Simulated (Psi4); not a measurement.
SnH₂OF: field calculation (part 1 of 2)

- system: SnH₂OF, multiplicity 2, SMILES [OH][SnH][F]
- method: CC3/LANL2DZ, UHF, core potentials LANL2DZ, in an applied electric field (Psi4 1.11)

The geometry comes from this level: PBE0-D4/def2-TZVP.

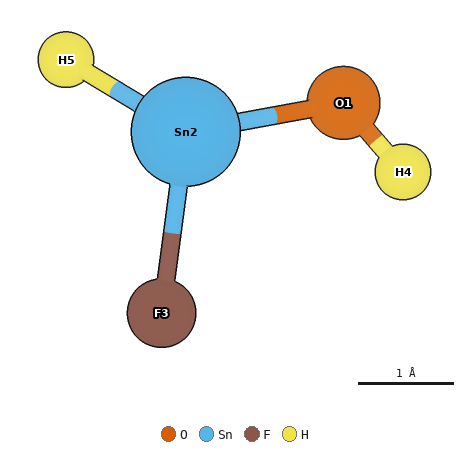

*The structure (ball-and-stick view, seen at a tilt; atoms are numbered from 1 in the order of the input). Sticks mark near contacts.*

Input (fh2osn.in):
```
memory 1600 mb

molecule {
  0 2
  O     -0.684100    -1.180600     0.020800
  Sn     0.295400     0.403600     0.636100
  F     -0.050500     1.682400    -0.773100
  H     -1.495200    -0.969000    -0.450900
  H      1.984200    -0.010100     0.525500
  symmetry c1
  no_reorient
  no_com
}

set {
  reference uhf
  num_frozen_docc 0
  perturb_h true
  perturb_with dipole
  perturb_dipole [0.0, 0.02, 0.0]
}

E, wfn = energy("cc3/LANL2DZ", return_wfn=True)
print_variables()
```

Run on 1 thread of Intel Xeon @ 2.90GHz (Ice Lake), 16 GiB of memory available, shared host.

Launched with:
```bash
psi4 -n 1 fh2osn.in fh2osn.out
```

The program's output:
```
Psi4 1.11 release

   => Loading Basis Set <=

    Name: LANL2DZ
    Role: ORBITAL
    Keyword: BASIS

    !!!  WARNING: ECP capability is in beta. Please check occupations closely.  !!!

         ---------------------------------------------------------
                                   SCF
                              UHF Reference
                        1 Threads,   1525 MiB Core
         ---------------------------------------------------------

  ==> Geometry <==

    Molecular point group: c1
    Full point group: C1

    Geometry (in Angstrom), charge = 0, multiplicity = 2:

       Center              X                  Y                   Z               Mass
    ------------   -----------------  -----------------  -----------------  -----------------
         O           -0.684100000000    -1.180600000000     0.020800000000    15.994914619570
         SN           0.295400000000     0.403600000000     0.636100000000   119.902201630000
         F           -0.050500000000     1.682400000000    -0.773100000000    18.998403162730
         H           -1.495200000000    -0.969000000000    -0.450900000000     1.007825032230
         H            1.984200000000    -0.010100000000     0.525500000000     1.007825032230

  Running in c1 symmetry.

  Rotational constants: A =      0.23606  B =      0.14530  C =      0.09643 [cm^-1]
  Rotational constants: A =   7076.92946  B =   4356.13223  C =   2890.84456 [MHz]
  Nuclear repulsion =   42.482271640360104

  Charge       = 0
  Multiplicity = 2
  Electrons    = 23
  Nalpha       = 12
  Nbeta        = 11

  ==> Algorithm <==

  SCF Algorithm Type is PK.
  DIIS enabled.
  MOM disabled.
  Fractional occupation disabled.
  Guess Type is SAD.
  Energy threshold   = 1.00e-08
  Density threshold  = 1.00e-08
  Integral threshold = 1.00e-12

  ==> Primary Basis <==

  Basis Set: LANL2DZ
    Blend: LANL2DZ
    Number of shells: 18
    Number of basis functions: 30
    Number of Cartesian functions: 30
    Spherical Harmonics?: false
    Max angular momentum: 1

  Core potential: LANL2DZ
    Number of shells: 4
    Number of ECP primitives: 20
    Number of ECP core electrons: 46
    Max angular momentum: 3

  ==> Integral Setup <==

  Using in-core PK algorithm.
   Calculation information:
      Number of atoms:                   5
      Number of AO shells:              18
      Number of primitives:             44
      Number of atomic orbitals:        30
      Number of basis functions:        30

      Integral cutoff                 1.00e-12
      Number of threads:                 1

  Performing in-core PK
  Using 216690 doubles for integral storage.
  We computed 13969 shell quartets total.
  Whereas there are 14706 unique shell quartets.

  ==> DiskJK: Disk-Based J/K Matrices <==

    J tasked:                  Yes
    K tasked:                  Yes
    wK tasked:                  No
    Memory [MiB]:             1144
    Schwarz Cutoff:          1E-12

  Perturbing V by 0.020000 mu(y).
  Minimum eigenvalue in the overlap matrix is 6.0262256126E-02.
  Reciprocal condition number of the overlap matrix is 1.7363160790E-02.
    Using symmetric orthogonalization.

  ==> Pre-Iterations <==

  SCF Guess: Superposition of Atomic Densities via on-the-fly atomic UHF (no occupation information).

   -------------------------
    Irrep   Nso     Nmo
   -------------------------
     A         30      30
   -------------------------
    Total      30      30
   -------------------------

  ==> Iterations <==

                        Total Energy        Delta E     RMS |[F,P]|

   @UHF iter SAD:  -177.42111316852751   -1.77421e+02   0.00000e+00
   @UHF iter   1:  -178.56754707354941   -1.14643e+00   1.98370e-02 ADIIS/DIIS
   @UHF iter   2:  -178.65615533265418   -8.86083e-02   1.57031e-02 ADIIS/DIIS
   @UHF iter   3:  -178.73999134163066   -8.38360e-02   1.47808e-03 ADIIS/DIIS
   @UHF iter   4:  -178.74206104378484   -2.06970e-03   7.94727e-04 ADIIS/DIIS
   @UHF iter   5:  -178.74248915315636   -4.28109e-04   2.37977e-04 ADIIS/DIIS
   @UHF iter   6:  -178.74264201948583   -1.52866e-04   1.16466e-04 ADIIS/DIIS
   @UHF iter   7:  -178.74269041873646   -4.83993e-05   7.24820e-05 DIIS
   @UHF iter   8:  -178.74271872823709   -2.83095e-05   3.44385e-05 DIIS
   @UHF iter   9:  -178.74272551724121   -6.78900e-06   1.20802e-05 DIIS
   @UHF iter  10:  -178.74272607890885   -5.61668e-07   4.79458e-06 DIIS
   @UHF iter  11:  -178.74272615634362   -7.74348e-08   2.11725e-06 DIIS
   @UHF iter  12:  -178.74272617452561   -1.81820e-08   7.75204e-07 DIIS
   @UHF iter  13:  -178.74272617686847   -2.34286e-09   2.20329e-07 DIIS
   @UHF iter  14:  -178.74272617700362   -1.35145e-10   9.90849e-08 DIIS
   @UHF iter  15:  -178.74272617701956   -1.59446e-11   3.95892e-08 DIIS
   @UHF iter  16:  -178.74272617702243   -2.87059e-12   1.57833e-08 DIIS
   @UHF iter  17:  -178.74272617702300   -5.68434e-13   7.40554e-09 DIIS
  Energy and wave function converged.

  ==> Post-Iterations <==

   @Spin Contamination Metric:   1.865127555E-02
   @S^2 Expected:                7.500000000E-01
   @S^2 Observed:                7.686512755E-01
   @S   Expected:                5.000000000E-01
   @S   Observed:                5.000000000E-01

    Orbital Energies [Eh]
    ---------------------

    Alpha Occupied:

       1A    -26.265830     2A    -20.546254     3A     -1.547806
       4A     -1.313288     5A     -0.731388     6A     -0.654187
       7A     -0.638242     8A     -0.636377     9A     -0.568393
      10A     -0.525550    11A     -0.490638    12A     -0.387015

    Alpha Virtual:

      13A      0.064496    14A      0.078629    15A      0.151128
      16A      0.271232    17A      0.310461    18A      0.358245
      19A      0.396012    20A      0.906796    21A      0.928443
      22A      1.033881    23A      1.111893    24A      1.132801
      25A      1.175424    26A      1.202917    27A      1.269423
      28A      1.687126    29A      1.944033    30A     11.992970

    Beta Occupied:

       1A    -26.262723     2A    -20.537679     3A     -1.538511
       4A     -1.287673     5A     -0.702896     6A     -0.639463
       7A     -0.634826     8A     -0.624987     9A     -0.519166
      10A     -0.476534    11A     -0.451513

    Beta Virtual:

      12A     -0.045453    13A      0.088267    14A      0.101100
      15A      0.184708    16A      0.295874    17A      0.321873
      18A      0.377051    19A      0.415268    20A      0.915304
      21A      0.951373    22A      1.046552    23A      1.117673
      24A      1.141868    25A      1.197280    26A      1.224469
      27A      1.276851    28A      1.695085    29A      1.951817
      30A     11.997478

    Final Occupation by Irrep:
              A
    DOCC [    11 ]
    SOCC [     1 ]
    NA   [    12 ]
    NB   [    11 ]

  @UHF Final Energy:  -178.74272617702300

   => Energetics <=

    Nuclear Repulsion Energy =             42.4822716403601035
    One-Electron Energy =                -334.4690573718869473
    Two-Electron Energy =                 113.2440595545038207
    Total Energy =                       -178.7427261770230018

  UHF NO Occupations:
  HONO-2 :   10  A 1.9962203
  HONO-1 :   11  A 1.9947727
  HONO-0 :   12  A 1.0000000
  LUNO+0 :   13  A 0.0052273
  LUNO+1 :   14  A 0.0037797
  LUNO+2 :   15  A 0.0002296
  LUNO+3 :   16  A 0.0000557

Computation Completed

Properties will be evaluated at   0.000000,   0.000000,   0.000000 [a0]

Properties computed using the SCF density matrix

 Multipole Moments:

 ------------------------------------------------------------------------------------
     Multipole            Electronic (a.u.)      Nuclear  (a.u.)        Total (a.u.)
 ------------------------------------------------------------------------------------

 L = 1.  Multiply by 2.5417464519 to convert [e a0] to [Debye]
 Dipole X            :          7.9952606           -8.0439972           -0.0487366
 Dipole Y            :        -12.3844987           11.9659348           -0.4185639
 Dipole Z            :          9.1566595           -7.8848823            1.2717773
 Magnitude           :                                                    1.3397718

 ------------------------------------------------------------------------------------

	total time  =          1 seconds =       0.02 minutes
 MINTS: Wrapper to libmints.

   Calculation information:
      Number of threads:                 1
      Number of atoms:                   5
      Number of AO shells:              18
      Number of SO shells:              18
      Number of primitives:             44
      Number of atomic orbitals:        30
      Number of basis functions:        30

      Number of irreps:                  1
      Integral cutoff                 1.00e-12
      Number of functions per irrep: [  30 ]

 OEINTS: Overlap, kinetic, potential, dipole, and quadrupole integrals
         stored in file 35.

      Computing two-electron integrals...done
      Computed 102749 non-zero two-electron integrals.
        Stored in file 33.

	Wfn Parameters:
	--------------------
	Wavefunction         = CC3
	Number of irreps     = 1
	Number of MOs        = 30
	Number of active MOs = 30
	AO-Basis             = NONE
	Semicanonical        = false
	Reference            = UHF
	Print Level          = 1

	IRREP	# MOs	# FZDC	# DOCC	# SOCC	# VIRT	# FZVR
	-----	-----	------	------	------	------	------
	 A	   30	    0	    11	    1	    18	    0
	Transforming integrals...
	IWL integrals will be deleted.
	(OO|OO)...
	Presorting SO-basis two-electron integrals.
	Sorting File: SO Ints (nn|nn) nbuckets = 1
	Constructing frozen core operators
	Starting AA/AB first half-transformation.
	Sorting AA/AB half-transformed integrals.
	Starting BB first half-transformation.
	Sorting BB half-transformed integrals.
	First half integral transformation complete.
	Starting AA second half-transformation.
	Starting AB second half-transformation.
	Starting BB second half-transformation.
	Two-electron integral transformation complete.
	(OO|OV)...
	Starting AA second half-transformation.
	Starting AB second half-transformation.
	Starting BB second half-transformation.
	Two-electron integral transformation complete.
	(OO|VV)...
	Starting AA second half-transformation.
	Starting AB second half-transformation.
	Starting BB second half-transformation.
	Two-electron integral transformation complete.
	(OV|OO)...
	Starting AA/AB first half-transformation.
	Sorting AA/AB half-transformed integrals.
	Starting BB first half-transformation.
	Sorting BB half-transformed integrals.
	First half integral transformation complete.
	Starting AA second half-transformation.
	Starting AB second half-transformation.
	Starting BB second half-transformation.
	Two-electron integral transformation complete.
	(OV|OV)...
	Starting AA second half-transformation.
	Starting AB second half-transformation.
	Starting BB second half-transformation.
	Two-electron integral transformation complete.
	(OV|VV)...
```

Cost: the Psi4 run behind this (5 atoms in its input) took 1.9 min of wall time on one thread of Intel Xeon Platinum 8375C (Ice Lake). The machine was shared with other jobs.
